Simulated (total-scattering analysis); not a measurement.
# Nearest neighbours in liquid Mo

400 atoms of liquid Mo at 3740 K were simulated by classical molecular dynamics, SNAP potential (Zuo et al., J. Phys. Chem. A 124, 731 (2020)). The density is 9.00 g/cm³. All curves are averages over 8.4 ps. How it was made: 400 atoms placed at random at 9.37 g/cm³, melted at 3910 K for 8 ps, cooled at 200 K/ps.

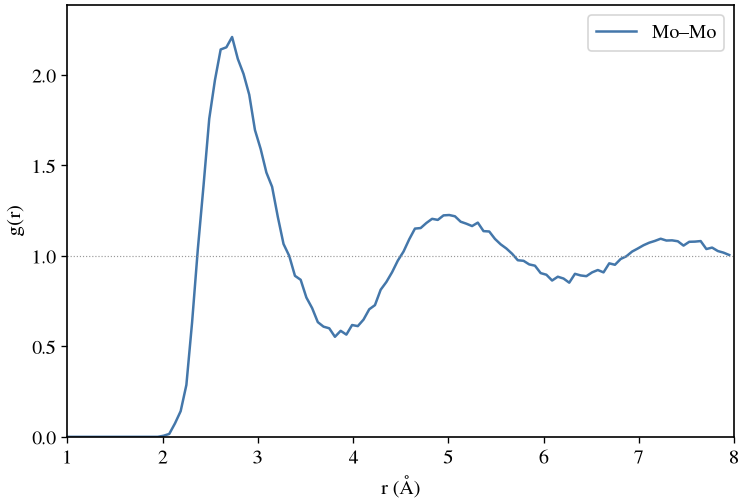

The Mo–Mo curve has its first peak at 2.72 Å and its first minimum at 3.86 Å. Counting up to there gives 12.98 Mo atoms around each Mo. g(r) doesn't fall to zero there (it stays at 0.58), so the count depends somewhat on where the shell is taken to end. At larger r the curves settle towards 1, since the order is only local.

Cost of the run (LAMMPS, dynamics of 33684 steps in all, Mo, 400 atoms): 11 min of wall time on 1 thread of Arm Neoverse V2, shared host.
